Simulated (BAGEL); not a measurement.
# AlCNF2 (SMILES N#[C][Al]([F])[F]) at HF/aug-cc-pVDZ (density fitting with qzvpp-jkfit)

What is the vertical electron affinity of AlCNF2 at HF/aug-cc-pVDZ (density fitting with qzvpp-jkfit)? 

Program for the calculation: BAGEL 1.2.2.

## 1. Starting point

AlCNF2: 5 atoms, total charge 0, spin state singlet. As SMILES, `N#[C][Al]([F])[F]`. The shape is that of a PBE0-D4/def2-TZVP optimisation.

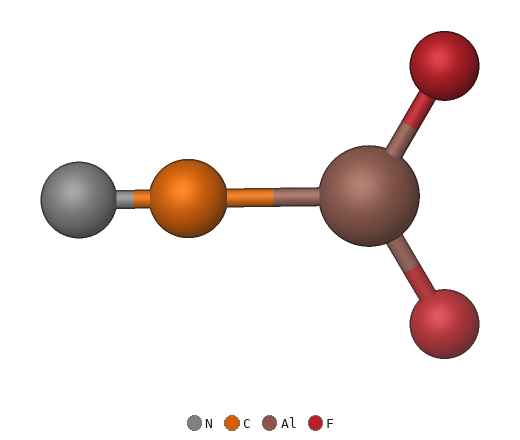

The structure, seen from a chosen angle (nitrogen grey, carbon orange, aluminium brown, fluorine red).

## 2. The energy at HF/aug-cc-pVDZ (density fitting with qzvpp-jkfit)

Contents of input.json:

```json
{ "bagel": [

{
  "title": "molecule",
  "basis": "aug-cc-pvdz.json",
  "df_basis": "qzvpp-jkfit",
  "angstrom": "true",
  "geometry": [
    { "atom": "N", "xyz": [    1.528500,   -1.248600,    1.351800 ] },
    { "atom": "C", "xyz": [    0.794100,   -0.651900,    0.694100 ] },
    { "atom": "Al", "xyz": [   -0.419700,    0.334400,   -0.393100 ] },
    { "atom": "F", "xyz": [   -1.703400,   -0.425200,   -1.042500 ] },
    { "atom": "F", "xyz": [   -0.149600,    1.917700,   -0.651800 ] }
  ]
},
{
  "title": "hf"
},
{
  "title": "print",
  "file": "orbitals.molden",
  "orbitals": "true"
}

]}
```

The basis set aug-cc-pVDZ is read from a file made from the Basis Set Exchange's data (not shown).

Launch:

```console
$ BAGEL_NUM_THREADS=1 BAGEL input.json > input.out
```

What it wrote:

```text
* using 1 threads per process

  ===============================================================
  ===============================================================

  *** Geometry ***

  { "atom" : "N", "xyz" : [      2.888446,     -2.359512,      2.554532 ] },
  { "atom" : "C", "xyz" : [      1.500632,     -1.231912,      1.311659 ] },
  { "atom" : "Al", "xyz" : [     -0.793118,      0.631924,     -0.742851 ] },
  { "atom" : "F", "xyz" : [     -3.218959,     -0.803512,     -1.970039 ] },
  { "atom" : "F", "xyz" : [     -0.282703,      3.623928,     -1.231723 ] },

  Number of auxiliary basis functions:      434

  Since a DF basis is specified, we compute 2- and 3-index integrals:
    o Being stored without compression. Storage requirement is 0.049 GB

  Number of basis functions:      119
  Number of electrons      :       44

    * METHOD: MOLECULE                             0.19

  *** RHF ***

  === Nuclear Repulsion ===
   182.9006604244

      * DIIS with orbital gradients will be used.

  === RHF iteration (aug-cc-pvdz.json) ===
      0       -532.82764266          0.02058726           0.07
      1       -533.05312727          0.01852770           0.07
      2       -533.31269598          0.00182433           0.07
      3       -533.31531834          0.00088745           0.07
      4       -533.31605549          0.00024283           0.07
      5       -533.31610416          0.00006545           0.07
      6       -533.31611057          0.00002714           0.07
      7       -533.31611190          0.00001453           0.07
      8       -533.31611236          0.00000649           0.07
      9       -533.31611245          0.00000267           0.07
     10       -533.31611247          0.00000100           0.07
     11       -533.31611247          0.00000041           0.07
     12       -533.31611247          0.00000008           0.07
     13       -533.31611247          0.00000003           0.07
     14       -533.31611247          0.00000001           0.07
     15       -533.31611247          0.00000000           0.07
    * SCF iteration converged.

    * Permanent dipole moment:
           (    0.438167,    -0.355910,     0.392166) a.u.

    * METHOD: HF                                   1.25

    * METHOD: PRINT                                0.02

  ===============================================================
```

Run time: 1.6 s. Hardware: 1 thread of Arm Neoverse V2, shared host; peak memory 0.15 GiB.

## 3. The doublet anion

Changes to input.json since step 2:

```diff
@@ -6,3 +6,3 @@
   "df_basis": "qzvpp-jkfit",
-  "angstrom": "true",
+  "angstrom": true,
   "geometry": [
@@ -15,10 +15,4 @@
 },
-{
-  "title": "hf"
-},
-{
-  "title": "print",
-  "file": "orbitals.molden",
-  "orbitals": "true"
-}
+{ "title": "uhf", "charge": -1, "nopen": 1 },
+{ "title": "print", "file": "orbitals.molden", "orbitals": true }
```

The basis set aug-cc-pVDZ is read from a file made from the Basis Set Exchange's data (not shown).

Launch:

```console
$ BAGEL_NUM_THREADS=1 BAGEL input.json > input.out
```

What it wrote:

```text
* using 1 threads per process

  ===============================================================
  ===============================================================

  *** Geometry ***

  { "atom" : "N", "xyz" : [      2.888446,     -2.359512,      2.554532 ] },
  { "atom" : "C", "xyz" : [      1.500632,     -1.231912,      1.311659 ] },
  { "atom" : "Al", "xyz" : [     -0.793118,      0.631924,     -0.742851 ] },
  { "atom" : "F", "xyz" : [     -3.218959,     -0.803512,     -1.970039 ] },
  { "atom" : "F", "xyz" : [     -0.282703,      3.623928,     -1.231723 ] },

  Number of auxiliary basis functions:      434

  Since a DF basis is specified, we compute 2- and 3-index integrals:
    o Being stored without compression. Storage requirement is 0.049 GB

  Number of basis functions:      119
  Number of electrons      :       44

    * METHOD: MOLECULE                             0.19

  *** Open-shell HF ***

  === Nuclear Repulsion ===
   182.9006604244

      * DIIS with orbital gradients will be used.

  === UHF iteration (aug-cc-pvdz.json) ===
      0       -532.64614861          0.04399108           0.14
      1       -532.75855225          0.05829122           0.14
      2       -532.82069930          0.04087702           0.14
      3       -533.27168062          0.00919454           0.14
      4       -533.29270395          0.00297902           0.14
      5       -533.29985018          0.00158083           0.14
      6       -533.30369115          0.00077189           0.14
      7       -533.30504655          0.00040122           0.14
      8       -533.30543291          0.00024545           0.14
      9       -533.30562321          0.00017235           0.14
     10       -533.30584301          0.00009014           0.14
     11       -533.30595523          0.00003648           0.14
     12       -533.30600156          0.00002079           0.14
     13       -533.30602121          0.00001942           0.14
     14       -533.30604194          0.00001697           0.14
     15       -533.30607310          0.00001478           0.14
     16       -533.30609390          0.00001295           0.14
     17       -533.30610559          0.00001123           0.14
     18       -533.30611434          0.00000845           0.14
     19       -533.30611669          0.00000587           0.14
     20       -533.30611658          0.00000462           0.14
     21       -533.30611683          0.00000383           0.14
     22       -533.30611685          0.00000363           0.14
     23       -533.30611686          0.00000363           0.14
     24       -533.30611684          0.00000351           0.14
     25       -533.30611676          0.00000338           0.14
     26       -533.30611666          0.00000305           0.14
[... 25 lines of this table left out ...]
     52       -533.30611641          0.00000002           0.14
     53       -533.30611641          0.00000001           0.14
     54       -533.30611641          0.00000001           0.14
     55       -533.30611641          0.00000001           0.14
     56       -533.30611641          0.00000001           0.14
     57       -533.30611641          0.00000001           0.14
     58       -533.30611641          0.00000001           0.14
     59       -533.30611641          0.00000001           0.14
     60       -533.30611641          0.00000001           0.14
     61       -533.30611641          0.00000001           0.14
     62       -533.30611641          0.00000001           0.14
     63       -533.30611641          0.00000001           0.14
     64       -533.30611641          0.00000001           0.14
    * SCF iteration converged.

    * S^2 (UHF) is 0.8083

    * Permanent dipole moment:
           (    0.677855,    -0.548493,     0.593652) a.u.

    * METHOD: UHF                                  9.46

    * METHOD: PRINT                                0.02

  ===============================================================
```

Run time: 9.9 s. Hardware: 1 thread of Arm Neoverse V2, shared host; peak memory 0.15 GiB.

## 4. Results

Level: HF/aug-cc-pVDZ (density fitting with qzvpp-jkfit).

```
                                         quantity          value
                     singlet AlCNF2: total energy  -533.31611 Eh
                    singlet AlCNF2: dipole moment         1.75 D
                      singlet AlCNF2: HOMO energy      -13.66 eV
                      singlet AlCNF2: LUMO energy        0.45 eV
                    singlet AlCNF2: HOMO–LUMO gap       14.10 eV
                      doublet anion: total energy  -533.30612 Eh
                              doublet anion: ⟨S²⟩          0.808
vertical electron affinity (to the doublet anion)      -0.272 eV
```

The anion lies 0.27 eV (6.3 kcal/mol) above the neutral: the electron isn't bound at this level, and such a value depends on the basis. Hartree–Fock misses the correlation that binds many anions.
